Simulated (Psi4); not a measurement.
## Run report: CH₅Si, single-point calculation

CH₅Si, multiplicity 2, computed with PBE0/def2-TZVP, UKS, dispersion D4 (Psi4 1.11).

The geometry comes from this level: PBE0-D4/def2-TZVP.

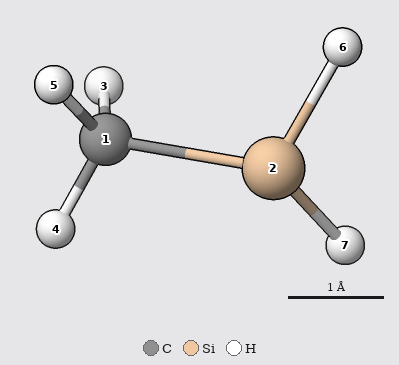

The input geometry (ball-and-stick view, seen at a tilt; atoms are numbered from 1 in the order of the input).

Input (calc.dat)
```
memory 1600 MB

molecule m {
  0 2
  C
  Si 1 1.87494
  H 1 1.094317 2 110.52863
  H 1 1.091743 3 108.14509 2 -121.48438
  H 1 1.091674 4 108.25734 3 116.95988
  H 2 1.490529 1 111.77425 5 -58.24645
  H 2 1.490422 6 109.46142 1 124.39949
  symmetry c1
}

set {
  basis def2-TZVP
  reference uks
}

energy_value, wavefunction = energy('pbe0-d4', return_wfn=True)
```

Machine: 1 thread of Intel Xeon (Granite Rapids), 64 GiB of memory available, shared host.

Launch command:
```bash
psi4 -i calc.dat -o calc.out -n 1
```

Log
```
Psi4 1.11 release

   => Loading Basis Set <=

    Name: DEF2-TZVP
    Role: ORBITAL
    Keyword: BASIS

   => PBE0-D4(BJ,EEQ)ATM: Empirical Dispersion <=

        a1 =       0.400856
        a2 =       5.029288
       alp =      16.000000
        s6 =       1.000000
        s8 =       1.200655
        s9 =       1.000000
        ga =       3.000000
        gc =       2.000000
        wf =       6.000000

         ---------------------------------------------------------
                                   SCF
                              UKS Reference
                        1 Threads,   1525 MiB Core
         ---------------------------------------------------------

  ==> Geometry <==

    Molecular point group: c1
    Full point group: C1

    Geometry (in Angstrom), charge = 0, multiplicity = 2:

       Center              X                  Y                   Z               Mass
    ------------   -----------------  -----------------  -----------------  -----------------
         C            0.000052907076    -0.029704269699    -1.247993814268    12.000000000000
         SI           0.000052907076    -0.029704269699     0.626946185732    27.976926534650
         H            0.000052907076     0.995120403179    -1.631743845343     1.007825032230
         H            0.884773599709    -0.538113913468    -1.636184113216     1.007825032230
         H           -0.884525504288    -0.538243810387    -1.636144161404     1.007825032230
         H           -1.218092514509     0.627628368682     1.179858687157     1.007825032230
         H            1.215692871662     0.631874394446     1.180020218511     1.007825032230

  Running in c1 symmetry.

  Rotational constants: A =      2.43780  B =      0.39214  C =      0.37297 [cm^-1]
  Rotational constants: A =  73083.40798  B =  11756.09517  C =  11181.40288 [MHz]
  Nuclear repulsion =   55.683071782465383

  Charge       = 0
  Multiplicity = 2
  Electrons    = 25
  Nalpha       = 13
  Nbeta        = 12

  ==> Algorithm <==

  SCF Algorithm Type is DF.
  DIIS enabled.
  MOM disabled.
  Fractional occupation disabled.
  Guess Type is SAD.
  Energy threshold   = 1.00e-06
  Density threshold  = 1.00e-06
  Integral threshold = 1.00e-12

  ==> Primary Basis <==

  Basis Set: DEF2-TZVP
    Blend: DEF2-TZVP
    Number of shells: 44
    Number of basis functions: 98
    Number of Cartesian functions: 108
    Spherical Harmonics?: true
    Max angular momentum: 3

  ==> DFT Potential <==

   => LibXC <=

    Version 7.1.2

   => Composite Functional: PBE0-D4BJEEQATM <=

    PBE0-d4bjeeqatm Hyb-GGA Exchange-Correlation Functional

    Deriv               =              1
    GGA                 =           TRUE
    Meta                =          FALSE

    Exchange Hybrid     =           TRUE
    MP2 Hybrid          =          FALSE

   => Exchange Functionals <=

    0.7500   Perdew, Burke & Ernzerhof

   => Exact (HF) Exchange <=

    0.2500               HF

   => Correlation Functionals <=

    1.0000   Perdew, Burke & Ernzerhof

   => LibXC Density Thresholds  <==

    XC_HYB_GGA_XC_PBEH:  1.00E-15

   => Molecular Quadrature <=

    Radial Scheme          =       TREUTLER
    Pruning Scheme         =           NONE
    Nuclear Scheme         =       TREUTLER

    Blocking Scheme        =         OCTREE
    BS radius alpha        =              1
    Pruning alpha          =              1
    Radial Points          =             75
    Spherical Points       =            302
    Total Points           =         152307
    Total Blocks           =           1213
    Max Points             =            256
    Max Functions          =             98
    Weights Tolerance      =       1.00E-15

   => Loading Basis Set <=

    Name: (DEF2-TZVP AUX)
    Role: JKFIT
    Keyword: DF_BASIS_SCF

  ==> Integral Setup <==

  DFHelper Memory: AOs need 0.024 GiB; user supplied 0.738 GiB.
  SCF_SUBTYPE=INCORE selected. In-core MEM_DF algorithm will be used.
  Using in-core AOs.

  ==> MemDFJK: Density-Fitted J/K Matrices <==

    J tasked:                   Yes
    K tasked:                   Yes
    wK tasked:                   No
    Memory [MiB]:               755
    Algorithm:                 Core
    Schwarz Cutoff:           1E-12
    Mask sparsity (%):       0.2082
    Fitting Condition:        1E-10

   => Auxiliary Basis Set <=

  Basis Set: (DEF2-TZVP AUX)
    Blend: DEF2-UNIVERSAL-JKFIT
    Number of shells: 93
    Number of basis functions: 293
    Number of Cartesian functions: 344
    Spherical Harmonics?: true
    Max angular momentum: 4

  Cached 100.0% of DFT collocation blocks in 0.380 [GiB].

  Minimum eigenvalue in the overlap matrix is 1.3002087411E-03.
  Reciprocal condition number of the overlap matrix is 1.8795113656E-04.
    Using symmetric orthogonalization.

  ==> Pre-Iterations <==

  SCF Guess: Superposition of Atomic Densities via on-the-fly atomic UHF (no occupation information).

   -------------------------
    Irrep   Nso     Nmo
   -------------------------
     A         98      98
   -------------------------
    Total      98      98
   -------------------------

  ==> Iterations <==

                           Total Energy        Delta E     RMS |[F,P]|

   @DF-UKS iter SAD:  -329.87396535583417   -3.29874e+02   0.00000e+00
   @DF-UKS iter   1:  -330.15850862210965   -2.84543e-01   7.38418e-03 DIIS/ADIIS
   @DF-UKS iter   2:  -330.05684486982705    1.01664e-01   7.76288e-03 DIIS/ADIIS
   @DF-UKS iter   3:  -330.40164861294755   -3.44804e-01   7.83978e-04 DIIS/ADIIS
   @DF-UKS iter   4:  -330.40475034873987   -3.10174e-03   1.66204e-04 DIIS/ADIIS
   @DF-UKS iter   5:  -330.40484575885910   -9.54101e-05   3.10544e-05 DIIS
   @DF-UKS iter   6:  -330.40485135279954   -5.59394e-06   7.16659e-06 DIIS
   @DF-UKS iter   7:  -330.40485180086256   -4.48063e-07   1.29536e-06 DIIS
   @DF-UKS iter   8:  -330.40485182196858   -2.11060e-08   4.26848e-07 DIIS
  Energy and wave function converged.

  ==> Post-Iterations <==

   Electrons on quadrature grid:
      Nalpha   =   13.0000006795 ; deviation = 6.795e-07
      Nbeta    =   12.0000041775 ; deviation = 4.178e-06
      Ntotal   =   25.0000048571 ; deviation = 4.857e-06

   @Spin Contamination Metric:   2.586381054E-03
   @S^2 Expected:                7.500000000E-01
   @S^2 Observed:                7.525863811E-01
   @S   Expected:                5.000000000E-01
   @S   Observed:                5.000000000E-01

    Orbital Energies [Eh]
    ---------------------

    Alpha Occupied:

       1A    -66.243113     2A    -10.216374     3A     -5.324586
       4A     -3.662900     5A     -3.656394     6A     -3.656002
       7A     -0.728230     8A     -0.525512     9A     -0.429955
      10A     -0.428159    11A     -0.349918    12A     -0.344933
      13A     -0.216904

    Alpha Virtual:

      14A      0.023514    15A      0.058911    16A      0.064709
      17A      0.092122    18A      0.104674    19A      0.104809
      20A      0.173304    21A      0.182791    22A      0.196304
      23A      0.203300    24A      0.206676    25A      0.211973
      26A      0.275827    27A      0.295056    28A      0.300831
      29A      0.332006    30A      0.402191    31A      0.416745
      32A      0.419039    33A      0.468439    34A      0.470030
      35A      0.560082    36A      0.579340    37A      0.621567
      38A      0.747994    39A      0.753622    40A      0.884994
      41A      0.894691    42A      0.910973    43A      0.939386
      44A      0.988157    45A      1.008425    46A      1.022140
      47A      1.039409    48A      1.071622    49A      1.111128
      50A      1.141485    51A      1.147023    52A      1.226424
      53A      1.306828    54A      1.332747    55A      1.342188
      56A      1.393849    57A      1.493311    58A      1.532261
      59A      1.576231    60A      1.580253    61A      1.601538
      62A      1.838544    63A      1.865904    64A      1.904759
      65A      1.908432    66A      1.971876    67A      1.990378
      68A      1.996697    69A      2.042016    70A      2.261198
      71A      2.326651    72A      2.331827    73A      2.364311
      74A      2.422395    75A      2.431872    76A      2.482374
      77A      2.577595    78A      2.586486    79A      2.692774
      80A      2.838331    81A      2.869736    82A      3.116557
      83A      3.119283    84A      3.275469    85A      3.307263
      86A      3.330566    87A      3.331785    88A      3.551505
      89A      3.555945    90A      3.568185    91A      4.232990
      92A      4.242976    93A      4.383474    94A      6.097477
      95A      6.203025    96A      6.452434    97A     10.791938
      98A     22.220585

    Beta Occupied:

       1A    -66.239444     2A    -10.215929     3A     -5.319996
       4A     -3.653706     5A     -3.653325     6A     -3.651037
       7A     -0.724769     8A     -0.503784     9A     -0.428512
      10A     -0.421979    11A     -0.343628    12A     -0.339456

    Beta Virtual:

      13A     -0.075919    14A      0.033907    15A      0.077899
      16A      0.082370    17A      0.097648    18A      0.106524
      19A      0.114117    20A      0.189848    21A      0.200910
      22A      0.208826    23A      0.212129    24A      0.216087
      25A      0.241135    26A      0.296619    27A      0.303826
      28A      0.315411    29A      0.353085    30A      0.414002
      31A      0.426073    32A      0.436109    33A      0.469537
      34A      0.474780    35A      0.570161    36A      0.591291
      37A      0.630321    38A      0.751582    39A      0.769256
      40A      0.899051    41A      0.904030    42A      0.924989
      43A      0.962496    44A      1.012024    45A      1.025919
      46A      1.034772    47A      1.056651    48A      1.092903
      49A      1.131524    50A      1.162483    51A      1.178610
      52A      1.256378    53A      1.322387    54A      1.342184
      55A      1.368689    56A      1.410576    57A      1.494506
      58A      1.534011    59A      1.580505    60A      1.581915
      61A      1.614538    62A      1.848300    63A      1.870382
      64A      1.911904    65A      1.915166    66A      1.980136
      67A      1.995969    68A      2.001378    69A      2.044107
      70A      2.266705    71A      2.331934    72A      2.335765
      73A      2.367491    74A      2.427660    75A      2.437608
      76A      2.486836    77A      2.580292    78A      2.587564
      79A      2.697071    80A      2.842779    81A      2.872042
      82A      3.117872    83A      3.121003    84A      3.277335
      85A      3.310521    86A      3.331247    87A      3.333509
      88A      3.553055    89A      3.558063    90A      3.568998
      91A      4.235476    92A      4.243648    93A      4.384601
      94A      6.121612    95A      6.209184    96A      6.459903
      97A     10.801864    98A     22.221135

    Final Occupation by Irrep:
              A
    DOCC [    12 ]
    SOCC [     1 ]
    NA   [    13 ]
    NB   [    12 ]

  @DF-UKS Final Energy:  -330.40485182196858

   => Energetics <=

    Nuclear Repulsion Energy =             55.6830717824653831
    One-Electron Energy =                -565.8557552622060030
    Two-Electron Energy =                 200.9553580877457648
    DFT Exchange-Correlation Energy =     -21.1846599475231159
    Empirical Dispersion Energy =          -0.0028664824506155
    VV10 Nonlocal Energy =                  0.0000000000000000
    Total Energy =                       -330.4048518219685775

  UHF NO Occupations:
  HONO-2 :   11  A 1.9998109
  HONO-1 :   12  A 1.9991229
  HONO-0 :   13  A 1.0000000
  LUNO+0 :   14  A 0.0008771
  LUNO+1 :   15  A 0.0001891
  LUNO+2 :   16  A 0.0001815
  LUNO+3 :   17  A 0.0000413

Computation Completed

Properties will be evaluated at   0.000000,   0.000000,   0.000000 [a0]

Properties computed using the SCF density matrix

 Multipole Moments:

 ------------------------------------------------------------------------------------
     Multipole            Electronic (a.u.)      Nuclear  (a.u.)        Total (a.u.)
 ------------------------------------------------------------------------------------

 L = 1.  Multiply by 2.5417464519 to convert [e a0] to [Debye]
 Dipole X            :          0.0021109           -0.0019663            0.0001446
 Dipole Y            :         -1.1028342            1.1039403            0.0011061
 Dipole Z            :          2.0062010           -2.3714353           -0.3652343
 Magnitude           :                                                    0.3652360

 ------------------------------------------------------------------------------------

	total time  =          7 seconds =       0.12 minutes

    Psi4 run time: 0:00:06.64
```

Key numbers

```json
{"quantity": "outcome", "value": "converged"}
{"quantity": "total energy", "value": "−330.404852 hartree"}
{"quantity": "dispersion energy", "value": "−0.002866 hartree"}
{"quantity": "basis functions", "value": "98"}
{"quantity": "⟨S²⟩", "value": "0.753"}
{"quantity": "dipole moment", "value": "0.93 D"}
{"quantity": "wall time", "value": "7.8 s"}
{"quantity": "peak memory", "value": "0.63 GiB"}
```
